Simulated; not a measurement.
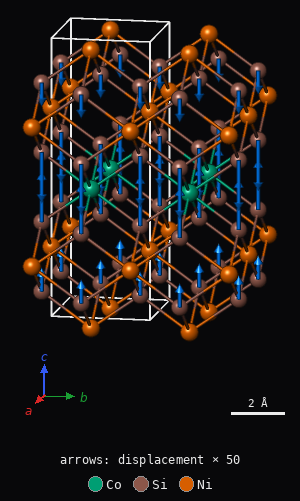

This is a relaxation of a crystal of CoSi8Ni3 (a generated structure, set up in P4/mmm) (coarse preliminary run). The starting structure is drawn; blue arrows show the displacements (the part carried along by the change of the cell is left out), 50 times their true length.

The picture is a ball-and-stick view of the cell of the calculation, repeated 2 × 2 × 1 with one cell outlined, seen slightly off an axis.

These are results of DFT PBE, scalar-relativistic, plane waves, PAW, not measurements. (plane-wave cutoff 420 eV; k-point mesh 4 × 4 × 2; occupations gaussian; smearing width 0.1 eV; collinear spin; cell and atoms relaxed; force threshold 0.04 eV/Å; at most 70 steps)

### Atoms of which element are displaced furthest, and by how much?

Silicon: up to 0.040 Å, against 0.001 Å for nickel.

### Describe the change and its energy.

The energy falls by 5.9 meV per atom in 2 accepted moves (3 points after the start). The largest force component goes from 0.52 to 0.039 eV/Å. Pressure: −2.25 GPa at the start and 0.06 GPa at the end. At 1 point the geometry stayed and the basis and grid were re-selected for the new cell (energy shift of 0.1 meV per atom at most each time). The largest moves relative to the cell, 0.040 Å, are those of Si atoms. By element the largest moves are Si 0.040 Å, Ni 0.001 Å. Co stays in place. The volume changes by −1.7 %, with a = b 3.856 → 3.849 Å (−0.2 %), c 10.907 → 10.765 Å (−1.3 %). Near-neighbour distances that change, for instance: Co–Si 2.361 → 2.325 Å, Ni–Si 2.361 → 2.337 Å, Ni–Si 2.361 → 2.372 Å. Bond angles that change, for instance: Co–Si–Co 109.5° → 111.7°. The space group stays P4/mmm (No. 123). The program noted that the starting moments weren't kept. The run took 50 s on 1 thread of Intel(R) Xeon(R) 6975P-C (Granite Rapids), with other jobs on the host, peak memory 0.65 GiB.

Limits of the set-up: the k-point mesh is coarse for a cell with partly filled bands.
